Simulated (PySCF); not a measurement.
# C4H12FPSi2: what the fields show

Input

```
{"job": {"kind": "nmr", "xc": "PBE0", "basis": "pcSseg-1"}, "charge": 0, "multiplicity": 1}
C     -2.044061     1.395232    -1.001823
C     -1.893607     0.216181    -0.425343
C     -1.152655    -0.010243     0.848803
C     -1.845931    -1.037671     1.726653
F     -1.761162    -2.293622     1.170434
Si     0.632872    -0.590468     0.433678
P      1.654184     1.194110    -0.428660
Si     3.535174     0.270298    -1.180880
H     -1.653308     2.294854    -0.553799
H     -2.560373     1.512153    -1.939321
H     -2.284701    -0.679889    -0.889692
H     -1.096391     0.926424     1.410044
H     -1.370262    -1.104567     2.709791
H     -2.914232    -0.823115     1.846166
H      0.577514    -1.768246    -0.435681
H      1.328601    -0.937757     1.677973
H      0.990428     1.170725    -1.636346
H      3.308003    -0.949331    -1.959315
H      4.196856     1.270108    -2.018103
H      4.347900    -0.044499    -0.008520
```

Command:

```sh
OMP_NUM_THREADS=1 python probes_run.py task.json out
```

Geometry: GFN2-xTB.

Method: PBE0/pcSseg-1, SCF density, gas phase, non-relativistic (PySCF).

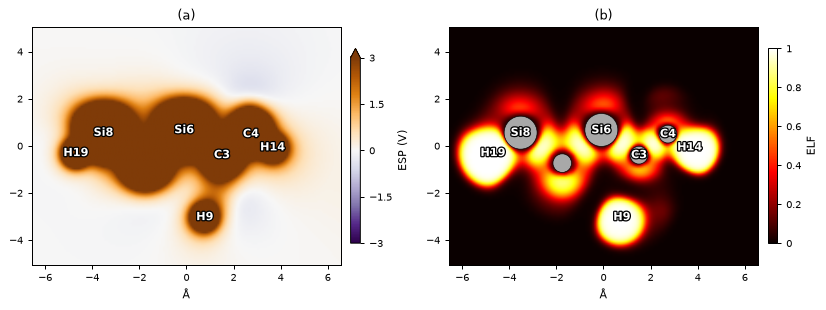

Figure 1. (a) electrostatic potential; (b) ELF on the plane of atoms C4, C3 and Si6. Grey discs cover the atomic cores in the ELF map.

### What do the fields say about this system?

The plane passes through C, Si and H nuclei. C–Si (1.92 Å): the ELF peaks at about 0.95 between the atoms: a covalent bond. C–H (1.10 Å): the ELF climbs to about 1 towards the hydrogen, as it does in any bond to H (an ordinary covalent bond to hydrogen). C–C (1.52 Å): the ELF peaks at about 0.95 between the atoms: a shared electron pair. In this plane, outside the dense part of the molecule, the potential is most negative (−0.5 V) near F5, which lies off the plane.

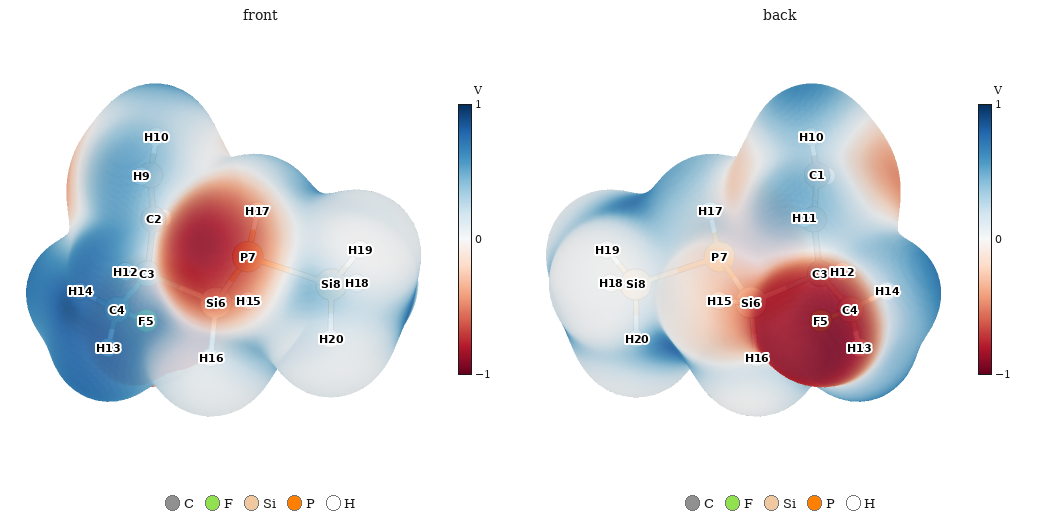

Figure 2. The molecular electrostatic potential painted on the density surface at 0.001 e/bohr³, seen from the front and from behind; the colour scale runs from red (negative) to blue (positive).

### Where is the surface potential most negative and most positive?

The most negative region (about −0.9 V, or −21 kcal/mol for a unit charge) lies over F5 and P7, the most positive (about +0.8 V, or +18 kcal/mol for a unit charge) over C4, Si6, H12 and H13.

Time and hardware: the PBE0/pcSseg-1 NMR shielding run behind this (20 atoms in its input) took 95 s of wall time on one thread of Arm Neoverse N1, with a peak memory of 0.98 GiB. The host was shared with other jobs.
